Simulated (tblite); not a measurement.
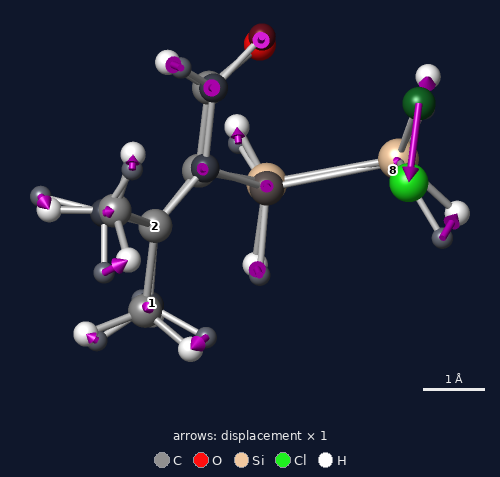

This is a relaxation of C$_{5}$H$_{11}$ClOSi$_{2}$. The starting structure is drawn faded, the final one solid; purple arrows show the displacements, at their true length. The two geometries are superimposed by the best rigid fit.

A ball-and-stick model, seen from a free direction.

Method: GFN2-xTB geometry optimisation, gas phase (tblite). 

Describe the change and its energy.

Answer. After 115 geometry steps the energy has fallen by 17.8 kcal/mol. The atom that moves furthest after the best rigid fit is the Cl atom (1.34 Å). Largest moves by element: Cl 1.34 Å, H 1.14 Å, O 0.43 Å, C 0.41 Å, Si 0.25 Å. Some distances before and after: O–Si 2.977 → 2.705 Å, Si–Si 2.219 → 2.313 Å, Cl–Si 2.101 → 2.035 Å, C–Si 1.845 → 1.906 Å. Bond angles that change, for instance: C–C–Si 116.7° → 105.5°, C–C–Si 119.8° → 130.2°, Si–Si–H 107.5° → 116.2°. Among other motions, groups turn about Si–Si by about 30°, C–C by about 20°.

Cost: the GFN2-xTB geometry optimisation behind this (20 atoms in its input) needed 1.3 s of wall time on one thread of Arm Neoverse V1, with a peak memory of 0.18 GiB. The host was shared with other jobs, which can slow a run.
